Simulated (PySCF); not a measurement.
# CH5SSi (SMILES [CH2]S[SiH3]): a chain of runs

Aim: a transition-state search (UO3LYP-D4/SBKJC), then the energy, then a single-point energy (UPBE0-D3(BJ)/6-311+G**) of CH5SSi. The job is set up through a Python script.

The results are computed with PySCF 2.14.0.

## (1) The system as given

CH5SSi has 8 atoms, charge 0, and is taken as a doublet. SMILES: `[CH2]S[SiH3]`. The run starts from this shape.

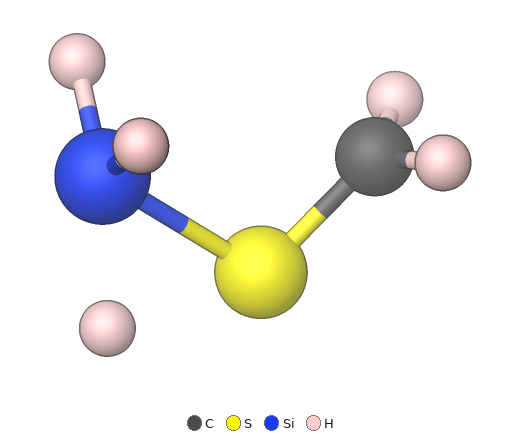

Viewed from a chosen angle; carbon dark grey, sulfur yellow, silicon blue, hydrogen pink.

## (2) A transition-state search at UO3LYP-D4/SBKJC (density fitting with def2-universal-jkfit, core potential, max memory mb 1860) (run 1)

run.py

```python
from pyscf import gto, dft
from pyscf.geomopt.geometric_solver import kernel as optimise

mol = gto.M(
    atom=[
    ('C', (-0.739890, 0.762340, -1.259220)),
    ('S', (-0.763500, -0.831250, -0.635430)),
    ('Si', (0.609970, -0.606960, 1.028240)),
    ('H', (-0.116890, 0.975800, -2.105920)),
    ('H', (-1.552950, 1.420260, -1.016300)),
    ('H', (0.052440, 0.407610, 1.913720)),
    ('H', (-0.250862, -2.032031, 0.517137)),
    ('H', (1.893600, -0.183160, 0.483750)),
],
    basis='sbkjc',
    verbose=3,
    max_memory=1860,
    charge=0,
    spin=1,
    ecp={'C': 'sbkjc', 'S': 'sbkjc', 'Si': 'sbkjc'},
)

calc0 = dft.UKS(mol, xc='o3lyp')
calc0 = calc0.density_fit(auxbasis='def2-universal-jkfit')
calc0.disp = 'd4'
converged, mol_eq = optimise(calc0, maxsteps=60, transition=True, hessian=True)
print('converged:', converged)
print(mol_eq.tostring())

calc0.reset(mol_eq)
mol = mol_eq
calc0.kernel()
if not calc0.converged:
    calc0 = calc0.newton().run(calc0.mo_coeff, calc0.mo_occ)
etot = calc0.e_tot
print('E(%s) = %.9f' % ('O3LYP', etot))
```

The run is started by

```sh
$ OMP_NUM_THREADS=1 python run.py
```

Standard output:

```text
WARN: HOMO -0.0476480145076661 >= LUMO -0.047648014507666

converged SCF energy = -22.4586873778434  <S^2> = 0.75570407  2S+1 = 2.005696

WARN: DFTD4 does not support analytical Hessian, using finite difference.

WARN: Mole.unit (angstrom) is changed to Bohr

[... 44 lines left out ...]
> Convergence Criteria:
[... 237 lines left out ...]
converged SCF energy = -22.4646695749983  <S^2> = 0.75646207  2S+1 = 2.0064517
[... 188 lines left out ...]
Inverse iteration for Cartesians failed
[... 198 lines left out ...]
converged SCF energy = -22.4569970505093  <S^2> = 0.76205156  2S+1 = 2.0120155
[... 396 lines left out ...]
converged SCF energy = -22.4550726323254  <S^2> = 0.76726235  2S+1 = 2.0171885
[... 365 lines left out ...]
Geometry optimization failed to converge in 60 iterations
converged: False
[... 6 lines left out ...]
WARN: HOMO -0.0583921603281445 >= LUMO -0.0583921603281444

converged SCF energy = -22.4706919712513  <S^2> = 0.76049029  2S+1 = 2.0104629
E(O3LYP) = -22.470691971
```

It took 4.7 min on 1 thread of Arm Neoverse V2, shared host; peak memory 0.7 GiB.

The run stopped without converging.

## (3) A single-point energy at UO3LYP-D4/SBKJC (density fitting with def2-universal-jkfit, core potential, max memory mb 1860) (run 4)

input.py

```python
# [CH2]S[SiH3]
from pyscf import gto, dft

mol = gto.M(
    atom=[
    ('C', (-0.739890, 0.762340, -1.259220)),
    ('S', (-0.763500, -0.831250, -0.635430)),
    ('Si', (0.609970, -0.606960, 1.028240)),
    ('H', (-0.116890, 0.975800, -2.105920)),
    ('H', (-1.552950, 1.420260, -1.016300)),
    ('H', (0.052440, 0.407610, 1.913720)),
    ('H', (0.617230, -1.944640, 1.591150)),
    ('H', (1.893600, -0.183160, 0.483750)),
],
    ecp={'C': 'sbkjc', 'S': 'sbkjc', 'Si': 'sbkjc'},
    max_memory=1860,
    basis='sbkjc',
    verbose=3,
    spin=1,
)

mf = dft.UKS(mol)
mf.xc = 'o3lyp'
mf = mf.density_fit(auxbasis='def2-universal-jkfit')
mf.disp = 'd4'
mf.kernel()
if not mf.converged:
    mf = mf.newton().run(mf.mo_coeff, mf.mo_occ)

energy = mf.e_tot
print('E = %.10f Eh' % energy)
```

The run is started by

```sh
$ OMP_NUM_THREADS=1 python input.py
```

Standard output:

```text
WARN: HOMO -0.0548887889091103 >= LUMO -0.0548887889091102

converged SCF energy = -22.5572194326119  <S^2> = 0.75395863  2S+1 = 2.0039547
E = -22.5572194326 Eh
```

It took 3.9 s on 1 thread of Arm Neoverse V2, shared host; peak memory 0.23 GiB.

## (4) The energy at UPBE0-D3(BJ)/6-311+G(d,p) (sfX2C, density fitting, SMD tetrahydrofuran, max memory mb 1860) (run 6)

run.py

```python
# [CH2]S[SiH3]
from pyscf import gto, dft, solvent
from pyscf import df

mol = gto.M(
    atom=[
    ('C', (-0.739890, 0.762340, -1.259220)),
    ('S', (-0.763500, -0.831250, -0.635430)),
    ('Si', (0.609970, -0.606960, 1.028240)),
    ('H', (-0.116890, 0.975800, -2.105920)),
    ('H', (-1.552950, 1.420260, -1.016300)),
    ('H', (0.052440, 0.407610, 1.913720)),
    ('H', (0.617230, -1.944640, 1.591150)),
    ('H', (1.893600, -0.183160, 0.483750)),
],
    verbose=4,
    max_memory=1860,
    basis='6-311+g**',
    spin=1,
)

mf = dft.UKS(mol)
mf.xc = 'pbe0'
mf = mf.x2c()
mf = mf.density_fit(auxbasis=df.aug_etb(mol, beta=2.0))
mf = mf.SMD()
mf.with_solvent.solvent = 'tetrahydrofuran'
mf.disp = 'd3bj'
mf.max_cycle = 100
mf.kernel()
if not mf.converged:
    mf = mf.newton().run(mf.mo_coeff, mf.mo_occ)

etot = mf.e_tot
print('E = %.10f Eh' % etot)
mf.analyze()
```

The run is started by

```sh
$ OMP_NUM_THREADS=1 python run.py
```

Standard output:

```text
PySCF version 2.14.0

[... 115 lines left out ...]
Solvent Energy = -0.00334177892909101
[... 34 lines left out ...]
Solvent Energy = -0.003308686377371
[... 25 lines left out ...]
Total Energy =                        -730.037785309537412
[... 4 lines left out ...]
DFT Exchange-Correlation Energy =      -53.834189572507164
[... 8 lines left out ...]
MO #112 energy= 178.854584817785   | 178.854691753936   occ= 0 | 0
[... 139 lines left out ...]
Dipole moment(X, Y, Z, Debye):  1.05019,  1.18120,  0.84328
```

Wall time 46 s (1 thread of Arm Neoverse V2, shared host); peak memory 0.65 GiB.

## (5) Outcome

| quantity | value |
| --- | --- |
| run 4, UO3LYP-D4/SBKJC: total energy | -22.55722 Eh |
| run 4, UO3LYP-D4/SBKJC: dipole moment | 1.99 D |
| run 4, UO3LYP-D4/SBKJC: HOMO energy (highest over α and β) | -5.44 eV |
| run 4, UO3LYP-D4/SBKJC: LUMO energy (lowest over α and β) | -2.42 eV |
| run 4, UO3LYP-D4/SBKJC: dispersion energy | -30.00 kJ/mol |
| run 4, UO3LYP-D4/SBKJC: ⟨S²⟩ | 0.754 |
| run 6, UPBE0-D3(BJ)/6-311+G**: total energy | -730.03779 Eh |
| run 6, UPBE0-D3(BJ)/6-311+G**: dipole moment | 1.79 D |
| run 6, UPBE0-D3(BJ)/6-311+G**: HOMO energy (highest over α and β) | -6.31 eV |
| run 6, UPBE0-D3(BJ)/6-311+G**: LUMO energy (lowest over α and β) | -2.08 eV |
| run 6, UPBE0-D3(BJ)/6-311+G**: dispersion energy | -14.56 kJ/mol |
| run 6, UPBE0-D3(BJ)/6-311+G**: solvent term in the energy | -8.7 kJ/mol |
| run 6, UPBE0-D3(BJ)/6-311+G**: ⟨S²⟩ | 0.755 |
| run 1, UO3LYP-D4/SBKJC | no result (not converged) |

What this shows: Mulliken charges (run 6, UPBE0-D3(BJ)/6-311+G**) run from -0.53 on C1 to +0.35 on Si3; in a basis this large or diffuse they mean little. 1 of the 3 runs gave no usable result.
